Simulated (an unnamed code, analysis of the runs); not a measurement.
# Scatterers in a linear Rh chain, part 4 of 7

Which defect blocks the current most, and in which spin?

unnamed code; DFT PBE, plane waves, PAW; relaxation of a chain's period (the session's first sound run).

So far, absolute moment (μB): step 2 (the relaxed wire) 0.362; step 3 (channels of the lead, other starting moments, k-mesh 1×1×36) 0.197.

### 5. Transmission between the leads, 14 atoms, defect SS set into the chain

This step: DFT PBE, plane waves, PAW; transmission of a junction in a chain (unnamed code).

The cell is now read as a scatterer between two semi-infinite leads, named by two sites one period apart. The scattering states in its self-consistent potential are matched to the leads' states at each energy. One point across is taken, as for a wire in vacuum.

The input, input.yaml:

```yaml
crystal:
  lattice:
    - [7.5, 0.0, 0.0]
    - [0.0, 7.5, 0.0]
    - [0.0, 0.0, 30.9812921833]
  atoms:
    - { symbol: Rh, position: [0.5, 0.5, 0.0], spin: 0.36 }
    - { symbol: Rh, position: [0.5, 0.5, 0.072434821], spin: 0.36 }
    - { symbol: Rh, position: [0.5, 0.5, 0.144869642], spin: 0.36 }
    - { symbol: Rh, position: [0.5, 0.5, 0.217304463], spin: 0.36 }
    - { symbol: Rh, position: [0.5804656711, 0.5, 0.2904633582], spin: 0.12 }
    - { symbol: Rh, position: [0.5031092708, 0.5, 0.3622370488], spin: 0.13 }
    - { symbol: Rh, position: [0.539970449, 0.5, 0.4364735905] }
    - { symbol: Rh, position: [0.5466324471, 0.5, 0.6379440448], spin: 0.2 }
    - { symbol: Rh, position: [0.4388383412, 0.5, 0.7100070746], spin: 0.28 }
    - { symbol: Rh, position: [0.5, 0.5, 0.782695537], spin: 0.36 }
    - { symbol: Rh, position: [0.5, 0.5, 0.855130358], spin: 0.36 }
    - { symbol: Rh, position: [0.5, 0.5, 0.927565179], spin: 0.36 }
    - { symbol: S, position: [0.5405733796, 0.5, 0.5075847971] }
    - { symbol: S, position: [0.4553174008, 0.5, 0.5716178864] }
magnetization:
  spin_polarized: true
kpoints:
  mp_grid: { grid: [1, 1, 4] }
scf:
  occupations: { method: fermi_dirac, width: 0.05 }
hamiltonian:
  xc: pbe
output:
  transmission:
    e_range: [-2, 2]
    de: 0.035
    kmesh: [1, 1]
    reduced_basis: true
    leads: [[11, 0]]
  dos: { projected: true, e_range: [-4, 3] }
  write_potential: true
  write_density: true
  volumetric_format: npy
  elf: true
```

Command:

```bash
> dft run input.yaml --threads 4 --pin off --max-ram 8192MiB --backend cpu --events-out ev --progress --plain --runs-dir out
```

Numbers of over 12 decimals in the logs are rounded to 6 here.

The log of the run:

```text
[...]
Crystal: 14 atoms, lattice volume = 1742.698 Å³
Basis set: ecut = 420 eV, 34111 PW (Γ)
Bands: 132, of which v1, the nominal top of the filled ones, is band 108 counted from 1 (107 counted from 0)
Symmetry: 2 space group operations
[...]
k-points: 3 of 4 (time reversal used)
[...]
Starting moments: Σ|m| = 3.25 μB on 11 of 14 sites
[...]
SCF iter   1: F=—  HF=-78601.035591 eV  |F-HF|=—  |Δ(HF+E_count)|=         —  Δρ=1.72e-2 (↑1.72e-2 ↓1.41e-2)  dr2=9.43e0  dr2_m=2.91e-1  M=4.036 μB ∫|m|=4.127 μB  β_m=0.30  ethr=3.10e-3  ⟨swp⟩=6.0  Hψ=3039  notcnv=0  defer=2
[...]
SCF iter  23: F=-78600.709250 eV  HF=-78600.709250 eV  |F-HF|=4.00e-9  |Δ(HF+E_count)|=   1.98e-9  Δρ=2.51e-7 (↑1.85e-7 ↓2.51e-7)  dr2=4.87e-9  dr2_m=2.23e-10  M=1.624 μB ∫|m|=1.722 μB  ethr=1.87e-12  ⟨swp⟩=3.0  Hψ=1811  notcnv=0
SCF 1 converged in 23 iterations: F = -78600.709250 eV  dr2 = 4.87e-9
[...]
transmission: 78 of 468 steps passed
transmission: 117 of 468 steps passed
[...]
transmission: 468 of 468 steps passed
WARN: The output density's exchange-correlation potential varies sharply where the density is thin. Do not read a vacuum level from v_tot or v_xc, or from such a field of the output density. On a cell that repeats whose density bears no net charge and no dipole along the vacuum's axis use v_es (v_loc + v_h of the components); under efield.dipole_correction with no amplitude use v_es + v_field, which holds any externa [...]
SCF converged after 23 iterations
Magnetization: 1.6244 μB (108.8122 up, 107.1878 down)
Absolute magnetization: 1.7049 μB (∫|ρ↑−ρ↓|, with the PAW one-centre terms)
[...]
Per-site moments (μB) at R_I (Å): [(0.197482, 0.925701), (0.141783, 0.925701), (0.093540, 0.925701), (0.085649, 0.925701), (0.030329, 0.947959), (0.028905, 0.947959), (0.015744, 0.908788), (0.088672, 0.893472), (0.148499, 0.948018), (0.070013, 0.925701), (0.102211, 0.925701), (0.201023, 0.925701), (-0.0050016, 0.859786), (-0.00102251, 0.859786)]
Free energy (F): -78600.709250 eV
[...]
Internal energy: -78600.423326 eV  (E = F + TS)
E sigma→0 (E₀):  -78600.566288 eV
Entropy (-TS):   -0.285923 eV (-20.423 meV/atom)
Fermi energy:    -2.424587 eV
[...]
--- Band table (eV; the first three rows and the last of 6) ---
  k-point 0 ↑: bands = [... 104 lower, -2.6317, -2.6182, -2.5922, -2.5344, -2.4831, -2.4381, -2.2254, -2.1927, ... 20 higher]
  k-point 1 ↑: bands = [... 104 lower, -2.6204, -2.6197, -2.6128, -2.5501, -2.4079, -2.3701, -2.3516, -2.2021, ... 20 higher]
  k-point 2 ↑: bands = [... 104 lower, -2.6767, -2.6213, -2.6178, -2.5253, -2.4438, -2.3295, -2.2721, -2.2461, ... 20 higher]
  k-point 2 ↓: bands = [... 104 lower, -2.5791, -2.4563, -2.4516, -2.4412, -2.3887, -2.2644, -2.1963, -2.1692, ... 20 higher]
--- Transmission ---
  basis      : 497 plane waves across, 39 finite elements along
  points     : 1, standing for a mesh of 1 x 1
[...]
crystal 0  : Rh1, at the sites [11, 0], period 2.2441 Å, over 15.71 Å; its Hamiltonian steps by up to 35.9 meV: too much for a lead, lay more layers or, if its atoms are ordered, name the step of that order
[...]
filled         : 9.0 meV over the level at which it is neutral
    channels       : 4.000000e0 up, 6.000000e0 down
[...]
junction   : crystal 0 to crystal 0, 0.42 to 29.16 Å
    transmission   : 2.480017e0 up, 2.255614e0 down
    error estimate : 4.157807e-4 up, 2.271762e-3 down from the reduction of the transverse basis, at the most 1.388458e-2 at -0.390000 eV
    conductance    : 3.2435e14 S/m² at 300 K (3.2452e14 on every other energy)
    error estimate : 0.1 % from the energy spacing and 0.0 % from band edges of the leads and from resonances (wavevectors taken as independent; lower de), 0.0 % from the reduction of the transverse basis, 5.2 % from the steps of its leads' Hamiltonians or their offsets (lay more layers), 0.5 % from the distance to neutral
    resistance     : 1.4415e-3 Ω µm² beyond half of each lead's own
```

The job ended after 2.4 min (4 threads of Intel Xeon Platinum 8259CL at 2.50GHz (Skylake/Cascade Lake), shared host; peak memory 4.2 GiB).

This step gave:

- energy at zero smearing: -78600.5663 eV
- total moment: 1.624 μB
- absolute moment: 1.705 μB
- transmission at the energy nearest the Fermi level, spin up: 2.480
- transmission at the energy nearest the Fermi level, spin down: 2.256
- step of the lead's Hamiltonian: 35.9 meV
- conductance of the junction: 2.355 G₀

Table of transmission by energy, zero at the Fermi level:

```csv
energy (eV),spin up,spin down
-2.0000,2.50,2.37
-1.7550,2.77,2.73
-1.6150,2.81,2.80
-1.5450,2.79,2.81
-1.5100,2.78,2.81
-1.2650,2.63,2.58
-0.9850,2.57,2.57
-0.8800,2.68,2.61
-0.7400,2.34,2.37
-0.4950,1.82,2.00
-0.2500,2.15,1.76
-0.2150,2.30,1.92
-0.0050,2.48,2.26
0.1000,2.34,2.55
0.2400,2.01,2.31
0.4850,1.61,1.80
0.7650,1.43,1.48
1.0100,0.588,0.624
1.2550,0.509,0.519
1.5000,0.586,0.587
1.7450,0.670,0.671
```

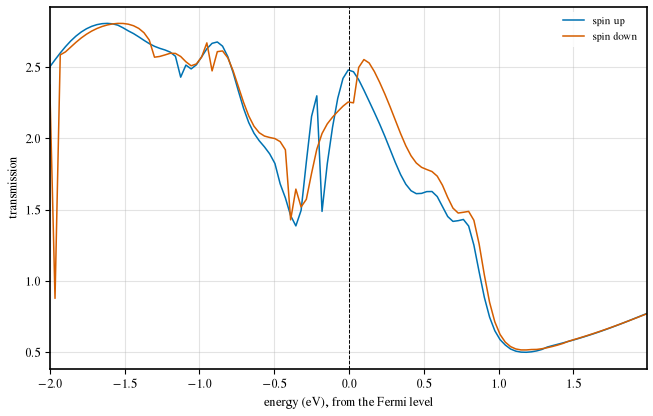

Transmission, plotted against energy.

Table of open channels of the lead by energy, zero at the Fermi level:

```csv
energy (eV),spin up,spin down
-2.0000,3,3
-1.7550,3,3
-1.5100,3,3
-1.2650,5,5
-0.9850,6,5
-0.7400,6,6
-0.4950,6,6
-0.2500,6,6
-0.0050,4,6
0.2400,4,4
0.4850,4,4
0.7650,4,4
1.0100,4,4
1.2550,3,3
1.5000,1,1
1.7450,1,1
```

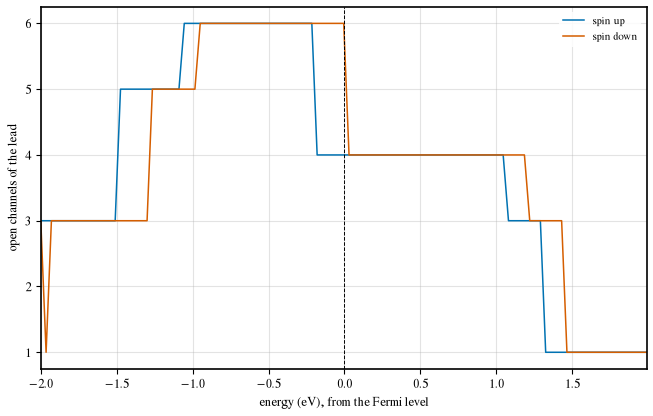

Open channels of the lead, plotted against energy.

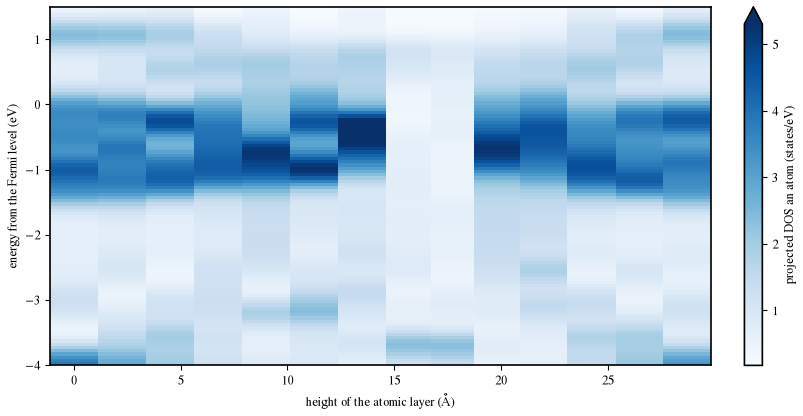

Projected DOS an atom over height of the atomic layer and energy from the Fermi level. Layers: Rh Rh Rh Rh Rh Rh Rh S S Rh Rh Rh Rh Rh (hydrogen named only where alone); broadened by a Gaussian of 0.15 eV, since few k-points sample the long cell.

Site moment by atom:

```csv
atom,site moment (μB)
Rh1,0.197
Rh2,0.142
Rh3,0.094
Rh4,0.086
Rh5,0.030
Rh6,0.029
Rh7,0.016
Rh8,0.089
Rh9,0.148
Rh10,0.070
Rh11,0.102
Rh12,0.201
S13,-0.005
S14,-0.001
```

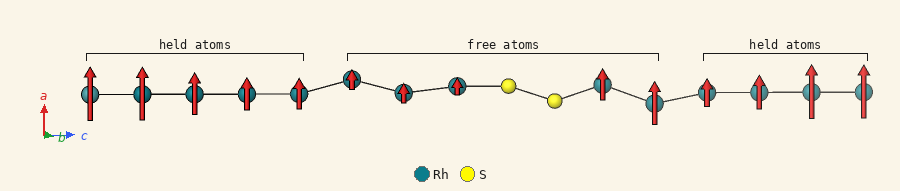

Site moment as arrows, the longest 0.201 μB. Up and down stand for the sign. Arrows give size and sign along the axis of quantisation, drawn up and down the page. Each arrow also spans its atom, so small moments look longer than they are. Some periodic images of atoms are drawn too.

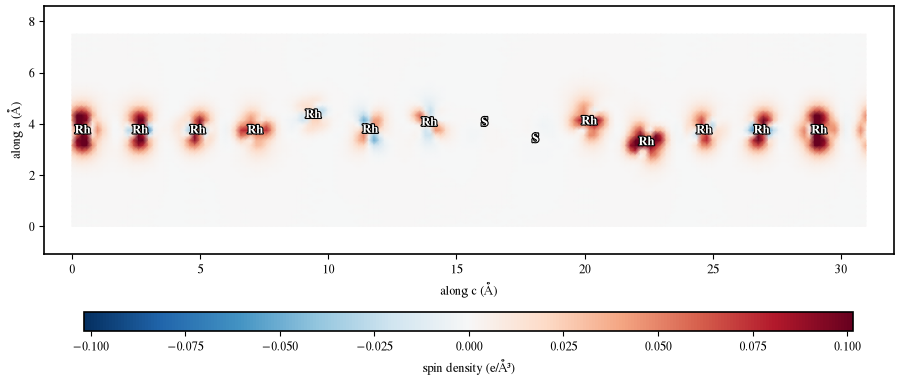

Spin density in the ca plane at fractional y = 0.500, with atoms of Rh and S within 0.2 Å of it.

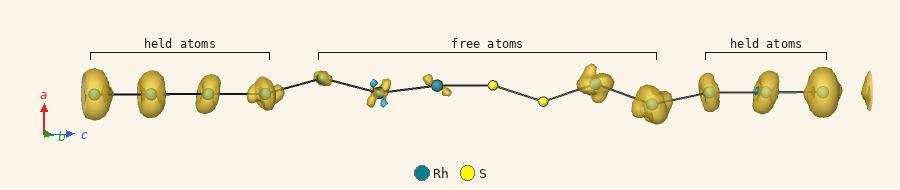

Surfaces of spin density = ±0.027 e/Å³, which hold about 50 % of the integral of its size. The two colours are the two signs.

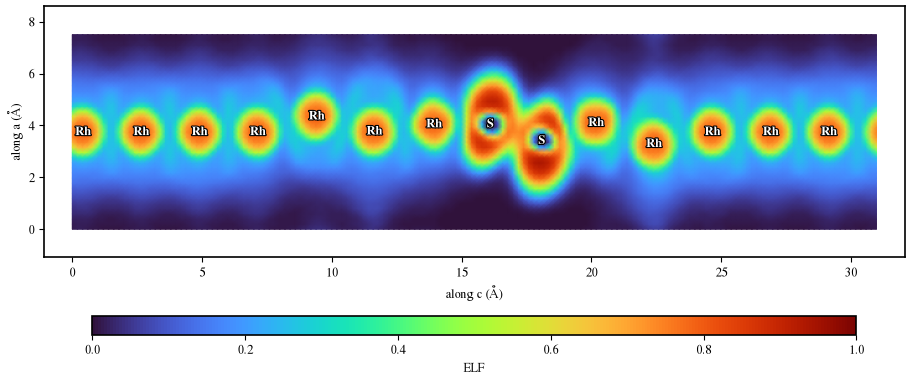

ELF in the ca plane at fractional y = 0.500, with atoms of Rh and S within 0.2 Å of it. It is the smooth field of the valence electrons, not physical close to the nuclei.

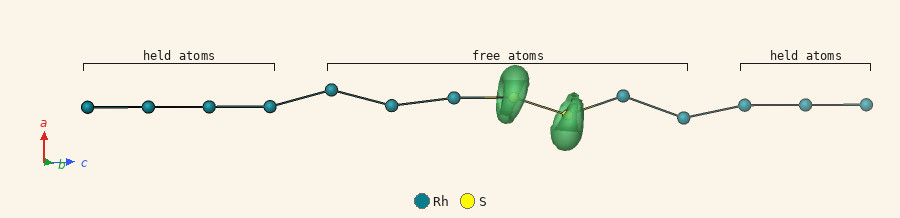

Surface of ELF = 0.85.

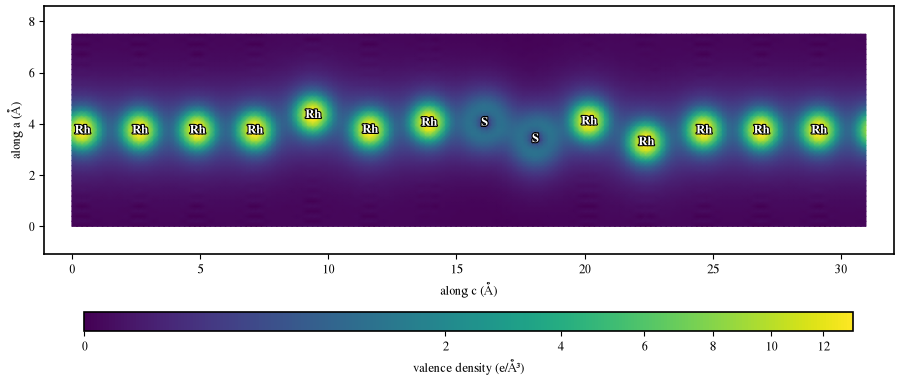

Valence density in the ca plane at fractional y = 0.500, with atoms of Rh and S within 0.2 Å of it. It is the smooth field of the valence electrons, not physical close to the nuclei. The colour scale is stretched toward low values.

By hand: the program gives 3.2435 × 10^14 S/m² over the cell's cross-section of 56.25 Å² = 5.625 × 10^-19 m², so one cell conducts 1.824 × 10^-4 S. Divided by G0 = 2e²/h = 7.748 × 10^-5 S this is 2.35 G0, a resistance of 5.48 kΩ.

The conductance is 2.35 G₀, with 4 spin-up and 6 spin-down channels open in the lead. The lead's Hamiltonian steps by 35.9 meV, which the program calls too much for a lead. The largest term of the program's error estimate is 5 %.

### 6. Landauer integrals, 14 atoms

This step: Landauer integrals over the computed T(E), interpolated linearly between its energies (analysis of the runs above).

Conductance and thermopower are moments of T(E) over the thermal window; sliding the window along E stands for a gate that leaves T(E) rigid.

This step gave:

```
conductance at 300 K, interpolated from T(E) : 2.349 G₀
thermopower at 300 K                         : -3.864 μV/K
Lorenz number over L0                        : 0.9774
spin polarisation of the transmission        : 4.723 %
```

T(E) held rigid; rough near sharp steps of T(E). Table of conductance at 300 K by shift of the leads' level:

```csv
shift of the leads' level (eV),conductance at 300 K (G₀)
-1.6,2.80
-1.4,2.73
-1.2,2.59
-1.0,2.56
-0.8,2.51
-0.6,2.03
-0.4,1.62
-0.2,1.94
0.0,2.35
0.2,2.25
0.4,1.80
0.6,1.63
0.8,1.38
1.0,0.655
1.2,0.512
1.4,0.555
1.6,0.619
```

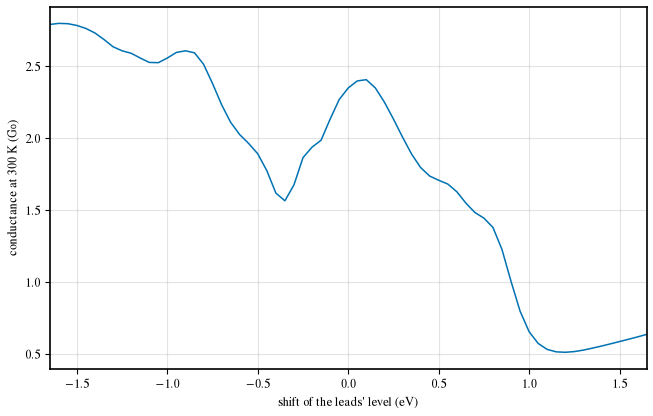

Conductance at 300 K, plotted against shift of the leads' level.

T(E) held rigid; rough near sharp steps of T(E). Table of thermopower at 300 K by shift of the leads' level:

```csv
shift of the leads' level (eV),thermopower at 300 K (μV/K)
-1.50,0.880
-1.25,1.18
-1.00,-2.18
-0.75,8.70
-0.50,7.16
-0.25,-10.9
0.00,-3.86
0.25,8.31
0.50,2.32
0.75,5.04
1.00,24.9
1.25,-2.11
1.50,-3.98
```

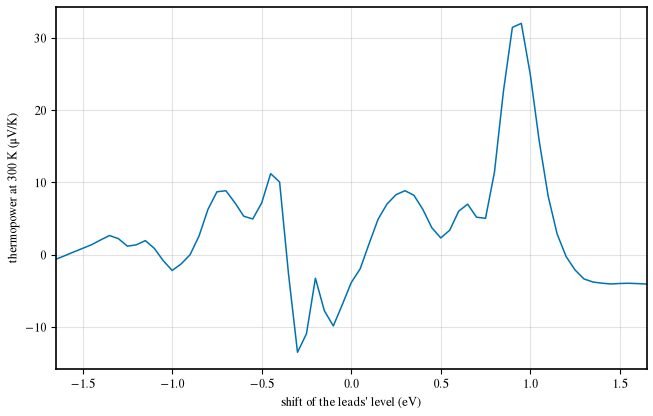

Thermopower at 300 K, plotted against shift of the leads' level.

The two levels move by half the bias each and T(E) is held rigid. The current from the zero-bias T(E) by bias:

```csv
bias (V),current from the zero-bias T(E) (μA)
0.000,0
0.100,18.2
0.200,36.0
0.300,53.2
0.400,69.7
0.500,85.6
0.600,101
0.700,114
0.800,128
0.900,141
1.000,155
1.100,169
1.200,183
1.300,197
1.400,211
1.500,226
1.600,241
1.700,256
1.800,270
1.900,284
2.000,297
```

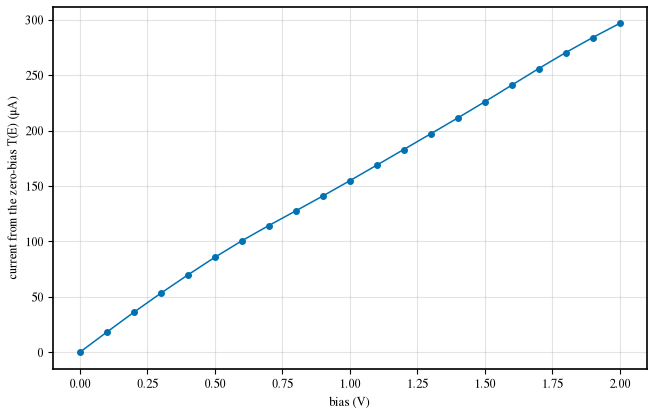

Current from the zero-bias T(E), plotted against bias.

By hand, Mott's formula: S = −(π²k²T/3e) d ln T/dE, and π²k²T/3e = 7.33 μV/K × eV at 300 K. The computed T is 4.47 at -0.075 eV and 4.91 at +0.065 eV (both spins added), so d ln T/dE ≈ 0.670 per eV and S ≈ -4.91 μV/K, against -3.86 from the integrals.

The thermopower is -3.86 μV/K. The Lorenz ratio is 0.98, where the Wiedemann-Franz law gives 1. Moving the level by up to 0.1 eV either way gives -9.9 to 1.5 μV/K.

(Part 4 of 7 ends here.)

[Logs are printed without paths, hosts, clocks, repeated set-up lines and the standing remarks that a program may print on its own settings, such as how far it seeks lower states.]

[Hosts, paths, dates, database ids (printed as entryN), source tags and the programs' standing remarks are cut or masked in the printed files.]
